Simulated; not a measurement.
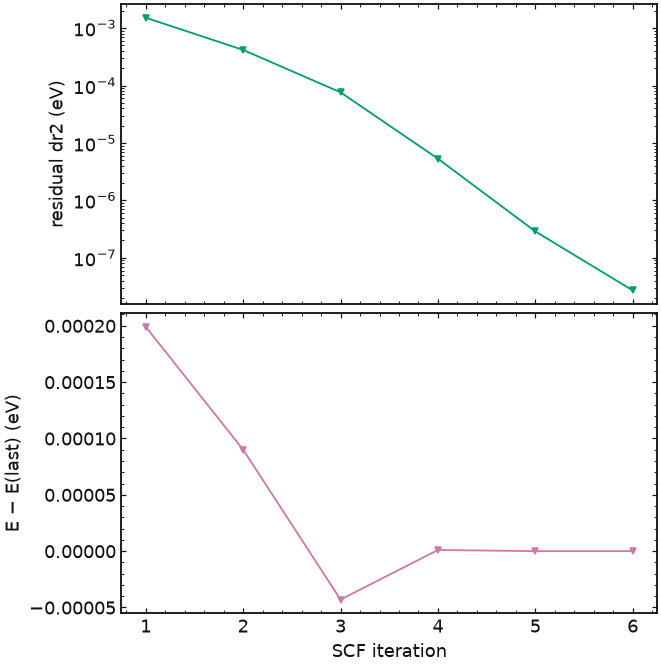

The plot shows the SCF iterations of a calculation: density residual dr2, Harris–Foulkes energy less its last value. The starting density is a sum of atomic densities corrected by a trained network.

GaH$_{2}$ (3 atoms in the cell), run with an electronic-structure code.

```
crystal:
  lattice:
    - [3.0211821391, 0.0, 0.0]
    - [-1.5105910696, 2.6164204819, 0.0]
    - [0.0, 0.0, 3.1719168084]
  atoms:
    - { symbol: Ga, position: [0.0, 0.0, 0.0] }
    - { symbol: H, position: [0.3333333333, 0.6666666667, 0.5] }
    - { symbol: H, position: [0.6666666667, 0.3333333333, 0.5] }
basis:
  ecutwfc: 420
  ecutrho_ratio: 2
kpoints:
  mp_grid: { grid: [18, 18, 14] }
hamiltonian:
  xc: pbe
scf:
  occupations: { method: gaussian, width: 0.1 }
  max_iter: 60
output:
  forces: true
  eigenvalues: true
  stress: true
```

Command:
```bash
dft run input.yaml --threads 1 --pin off --max-ram 2560MiB --backend cpu --events-out ev --progress --plain --runs-dir out
```

### Was self-consistency reached?

It converged, after 6 iterations. The residual falls at every step.

### Is anything amiss with this input?

The input holds an odd setting (a density cutoff under four times that of the waves). The SCF closed; whether the result suffers can't be told from this run alone.

The run behind this (3 atoms in its input) took 9.3 s on one thread of Arm Neoverse V1, with a peak memory of 0.37 GiB. The host was shared, and the program was a development build.
